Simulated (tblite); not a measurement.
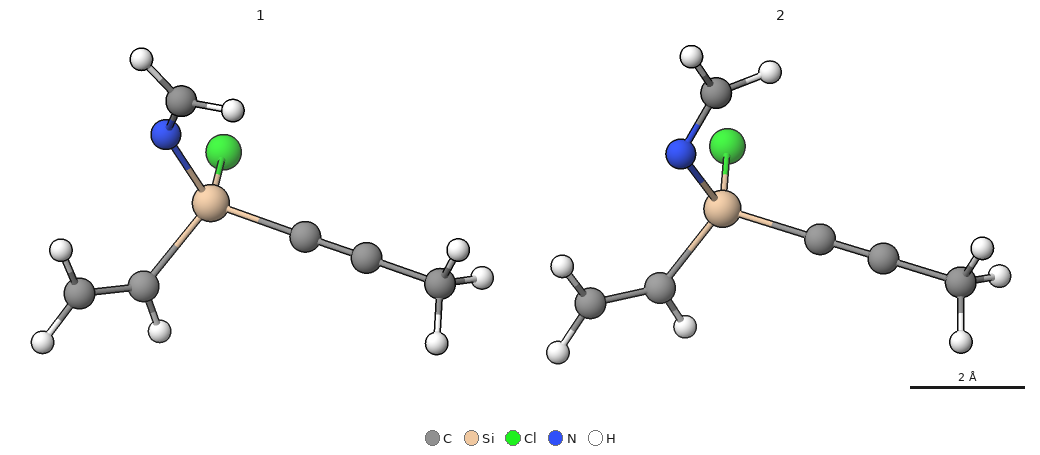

Two geometries of C$_{6}$H$_{8}$ClNSi, drawn at one scale. One is the start of a relaxation, the other its converged end. A ball-and-stick model, seen from a free direction.

Method: tblite, GFN2-xTB geometry optimisation, gas phase. 

**Which of the two is the end point?**

Structure 1 is the relaxed one. The atom that moves furthest after the best rigid fit is an H atom (1.35 Å). By element the largest moves are H 1.35 Å, N 0.73 Å, Cl 0.50 Å, Si 0.38 Å, C 0.33 Å. Among the contacts that change: C–Si 1.829 → 1.883 Å, C–N 1.280 → 1.246 Å, Cl–Si 2.063 → 2.032 Å, C–H 1.115 → 1.088 Å. Among the angles between lasting bonds that change: Si–N–C 116.3° → 134.6°, C–Si–Cl 102.4° → 110.8°, C–Si–N 111.0° → 117.3°. Groups turn about N–Si by about 60°. The energy falls by 7.36 kcal/mol in 127 geometry steps. The run took 2 s on 1 thread of Arm Neoverse N1, on a shared host.
